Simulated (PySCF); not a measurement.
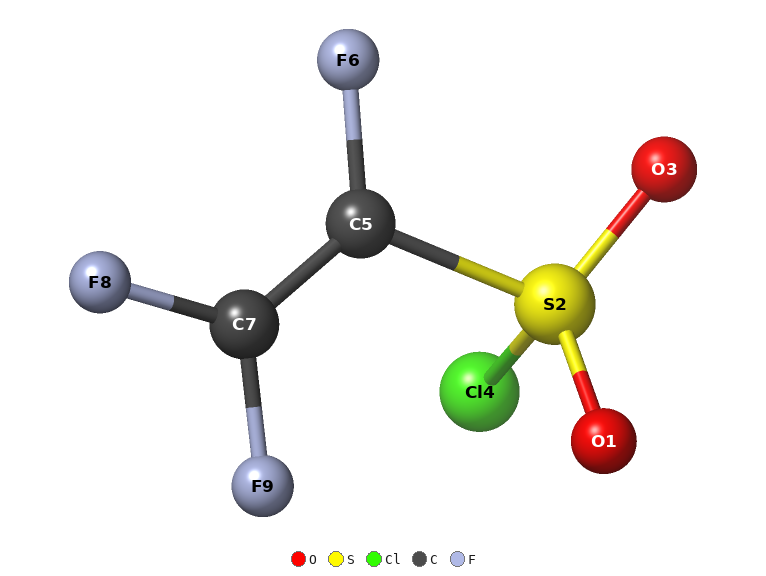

The computed structure is the end point of a GFN2-xTB optimisation. No frequency run is at hand to confirm it as a minimum. Properties computed with B3LYP/pcJ-1 indirect spin-spin coupling, non-relativistic, gas phase (PySCF 2.14.0). Isotopes: 13C, 19F, 17O, 33S.

Give the spin–spin coupling constants of these pairs, with the number of bonds between them: S2/O3, C7/F9, C7/F8, C5/F9.

| pair | bonds apart | J (Hz) |
| --- | --- | --- |
| S2, O3 | 1 | 66.9 |
| C7, F9 | 1 | −378.5 |
| C7, F8 | 1 | −402.4 |
| C5, F9 | 2 | 53.1 |

Density functionals are unreliable for couplings to fluorine, so those rows may be far off.

The B3LYP/pcJ-1 indirect spin-spin coupling run behind this (9 atoms in its input) needed 95 s on one thread of Arm Neoverse V1, with a peak memory of 1 GiB. The host was shared, so the time is rough.
